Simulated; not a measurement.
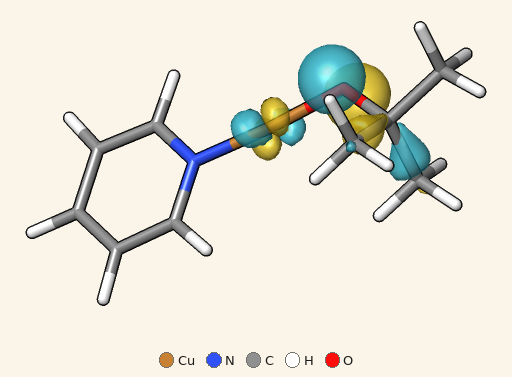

Figure 1: C9H14CuNO. The HOMO at ±0.2 Å⁻³ᐟ² (yellow and cyan are the two phases), seen at a tilt.

Geometry: PBE-D4/def2-SVP.

The calculation used an electronic-structure code, RKS PBE0-D4/def2-TZVP.

```yaml
atoms:
  - { symbol: Cu, position_ang: [0.2880, 0.6412, 0.0675] }
  - { symbol: N, position_ang: [0.4320, 0.6183, 1.9251] }
  - { symbol: C, position_ang: [0.0392, -0.4680, 2.6487] }
  - { symbol: C, position_ang: [0.1356, -0.5197, 4.0402] }
  - { symbol: C, position_ang: [0.6559, 0.5847, 4.7353] }
  - { symbol: C, position_ang: [1.0622, 1.7064, 3.9927] }
  - { symbol: C, position_ang: [0.9372, 1.6884, 2.6027] }
  - { symbol: H, position_ang: [-0.3645, -1.3141, 2.0714] }
  - { symbol: H, position_ang: [-0.1986, -1.4246, 4.5699] }
  - { symbol: H, position_ang: [0.7436, 0.5707, 5.8316] }
  - { symbol: H, position_ang: [1.4771, 2.5995, 4.4834] }
  - { symbol: H, position_ang: [1.2451, 2.5500, 1.9903] }
  - { symbol: O, position_ang: [0.2100, 0.7873, -1.7142] }
  - { symbol: C, position_ang: [-0.3121, -0.2304, -2.5318] }
  - { symbol: C, position_ang: [-1.8072, -0.4540, -2.2175] }
  - { symbol: C, position_ang: [-0.1506, 0.2371, -3.9932] }
  - { symbol: C, position_ang: [0.4645, -1.5477, -2.3178] }
  - { symbol: H, position_ang: [-2.2796, -1.2069, -2.8840] }
  - { symbol: H, position_ang: [-1.9193, -0.7998, -1.1660] }
  - { symbol: H, position_ang: [-2.3576, 0.5038, -2.3187] }
  - { symbol: H, position_ang: [-0.6911, 1.1942, -4.1403] }
  - { symbol: H, position_ang: [-0.5401, -0.5063, -4.7191] }
  - { symbol: H, position_ang: [0.9218, 0.4180, -4.2105] }
  - { symbol: H, position_ang: [0.3380, -1.8881, -1.2659] }
  - { symbol: H, position_ang: [1.5470, -1.3761, -2.4899] }
  - { symbol: H, position_ang: [0.1233, -2.3637, -2.9902] }
```

**Where does this orbital lie, and at what energy?**

Its weight (Hirshfeld) is mainly on O13 (about 55 %), Cu1 (about 20 %) and C14 (about 5 %). Its energy is −5.40 eV.

The PBE0-D4/def2-TZVP single point behind this (26 atoms in its input) needed 13 s (wall time) on one NVIDIA H100 GPU, with 2 threads of AMD EPYC 7R13. Launch command: `dft run in.yaml --threads 2 --pin off --events-out ev --progress --plain --max-ram 32768MiB --backend cuda --devices 0, --max-vram 18GiB`. The host and GPU were shared, and the program was a development build.
